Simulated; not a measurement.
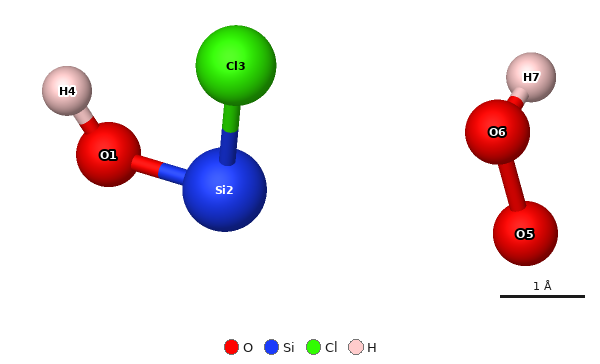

*The structure as given in the input (ball-and-stick view, seen at a tilt; atoms are numbered from 1 in the order of the input).*

Bond lengths as drawn: Cl–Si 2.11 Å, H–O 0.96 Å, O–O 1.46 Å and O–Si 1.64 Å.

Run report: SiH$_{2}$ClO$_{3}$ (charge −1), single-point calculation

System: SiH$_{2}$ClO$_{3}$, charge −1.
Method: B3LYP/pcseg-1, RKS, dispersion D4.

The input:
```yaml
crystal:
  periodic: [false, false, false]
  atoms:
    - {symbol: O, position_ang: [-0.925680, 0.465220, -0.303620]}
    - {symbol: Si, position_ang: [-0.448080, -0.774680, 0.652070]}
    - {symbol: Cl, position_ang: [1.648420, -0.685980, 0.426480]}
    - {symbol: H, position_ang: [-0.274680, 0.995420, -0.774930]}
    - {symbol: O, position_ang: [-0.351380, -4.331400, 1.491710]}
    - {symbol: O, position_ang: [0.931720, -3.901070, 0.950460]}
    - {symbol: H, position_ang: [0.952480, -4.407430, 0.131410]}
basis:
  gaussian:
    orbitals: pcseg-1.json
total_charge: -1
hamiltonian:
  xc: {name: B3LYP}
  dispersion: d4
```

Hardware: 1 thread of Intel Xeon @ 2.70GHz, 189 GiB of memory available, shared host.

Run as:
```bash
dft run molecule.yaml --threads 1 --pin off --max-ram 2610MiB --events-out events.jsonl --progress --plain --runs-dir runs
```

What the program printed:
```
Functional definition: B3LYP
  name "B3LYP"
  parameter a0 = 0.2
  parameter ax = 0.72
  parameter ac = 0.81
  exchange = (1 - a0 - ax)*slater_x + ax*b88_x + a0*exact_x
  correlation = (1 - ac)*vwn_rpa_c + ac*lyp_c
828 factors; integrals over basis functions are off by at most 1.3e-3 eV
mean field evaluation 1: about -26567.0476 eV, gradient 4.6e1 eV
mean field evaluation 2: about -26430.7916 eV, gradient 1.5e2 eV
mean field evaluation 4: about -26569.7972 eV, gradient 2.3e1 eV
mean field evaluation 8: about -26560.3946 eV, gradient 5.5e1 eV
mean field evaluation 16: about -26571.3880 eV, gradient 6.5e-2 eV
mean field evaluation 32: about -26571.3084 eV, gradient 2.6e-5 eV
mean field -26571.38813921 eV, -976.4805033822 hartree, gradient 2.1e-5 eV, S^2 0.000000; 1 other end points of the search recorded, 0 dependent functions left out
reference -26571.38839086 eV, -976.4805126300 hartree; 29, 29 occupied and 59, 59 virtual orbitals, 828 factors
Total energy: -26571.63912045 eV, -976.4897267726 hartree
```

Key numbers:

| quantity | value |
| --- | --- |
| outcome | converged |
| total energy | −976.489727 hartree |
| SCF energy | −976.480513 hartree |
| dispersion energy | −0.009214 hartree |
| basis functions | 88 |
| SCF solution under orbital rotations | stable |
| wall time | 8.1 s |
| peak memory | 0.17 GiB |
